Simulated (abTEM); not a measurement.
# Diffracted beams against thickness: TiS₂ along [210]

TiS₂ (space group P3̄m1, No. 164); a = 3.414 Å and c = 6.196 Å. A parallel beam of 300 keV electrons enters along [210]; the intensities behind ever thicker crystals come from a multislice simulation (abTEM) with the atoms at rest. Each diffracted beam stands for itself alone; its equivalents by symmetry are as strong.

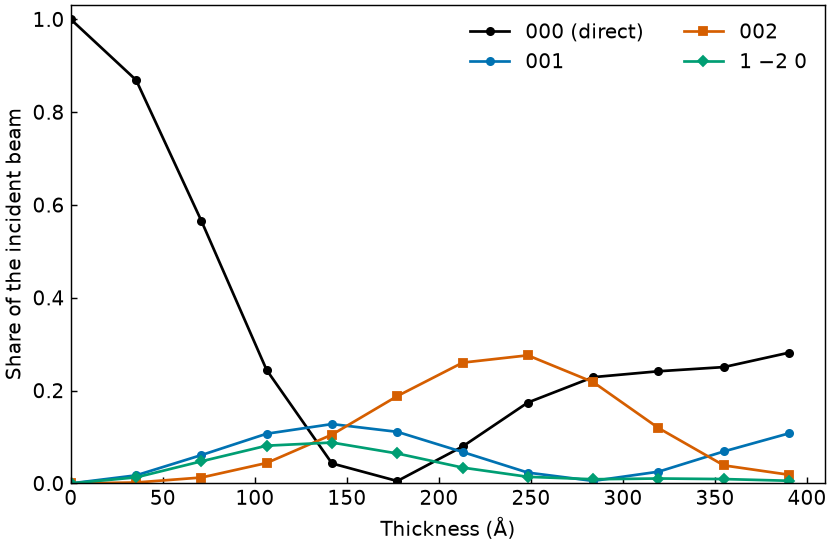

The direct beam falls to 1 % near 177 Å and is back at 28 % near 390 Å. Electrons scatter so strongly that those in the diffracted beams are scattered back again; in thick crystals intensity swings to and fro between the beams. The strongest diffracted beam, 002, reaches 27.6 % at 248 Å. The points lie 36 Å apart, so quicker swings would not show.

The run (abTEM, diffraction pattern, TiS2) took 7.9 s on 1 thread of Arm Neoverse V2, shared host.
